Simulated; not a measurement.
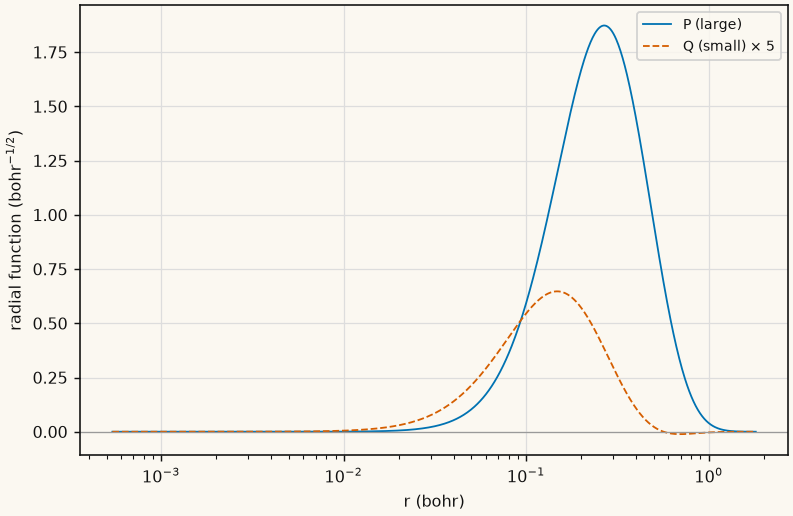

System: the neptunium ion Np³⁶⁺, configuration [Kr] 4d10 4f11 (open shells shared over both j by 2j + 1). Method: Dirac Kohn-Sham, PBE, spin-unpolarised, spherical densities, finite nucleus; computed with the in-house radial solver.

The plot shows the large and small radial components of the 4f5/2 spinor.

### What does the plot show?

The spinor has κ = 3: the large component has l = 3 and 0 radial nodes, the small one has l = 2. The small component carries 0.28 % of the norm; ⟨r⟩ = 0.319 bohr and the eigenvalue is −1540 eV.

Timing: the run behind this took 0.21 s of wall time on one thread (processor not recorded).
